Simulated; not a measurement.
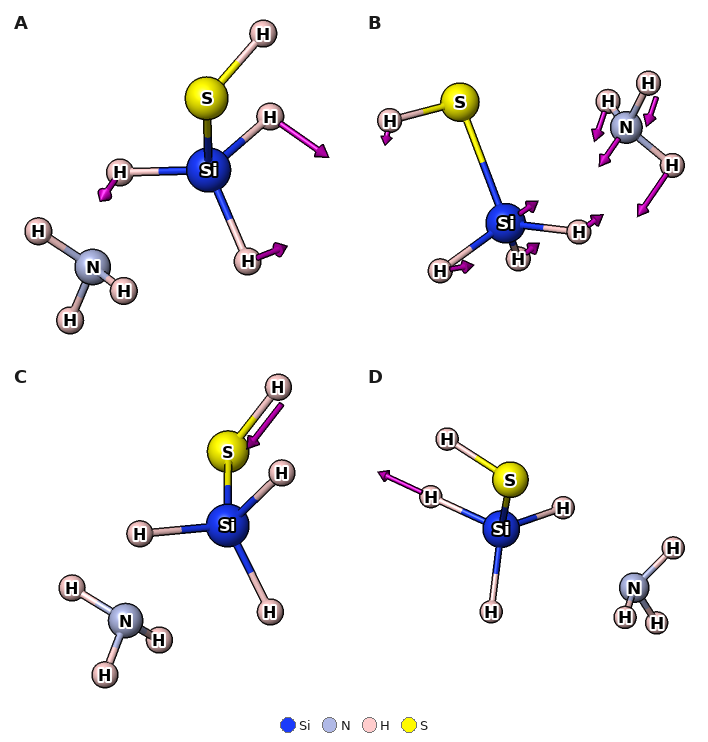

4 normal modes of one molecule or complex, as arrows. Harmonic vibrations computed with RKS PBE0-D4/def2-TZVP at a stationary point of the same level.

Match the panels to the wavenumbers 110 cm⁻¹, 972 cm⁻¹, 2182 cm⁻¹, 2713 cm⁻¹.

Answer. A: 972 cm⁻¹, H–Si–H bending
B: 110 cm⁻¹
C: 2713 cm⁻¹, S–H stretching
D: 2182 cm⁻¹, Si–H stretching

Timing: the PBE0-D4/def2-TZVP vibrational analysis behind this (10 atoms in its input) took 59 s of wall time on 4 threads of Arm Neoverse V1. The host was shared with other jobs. The program was a development build.
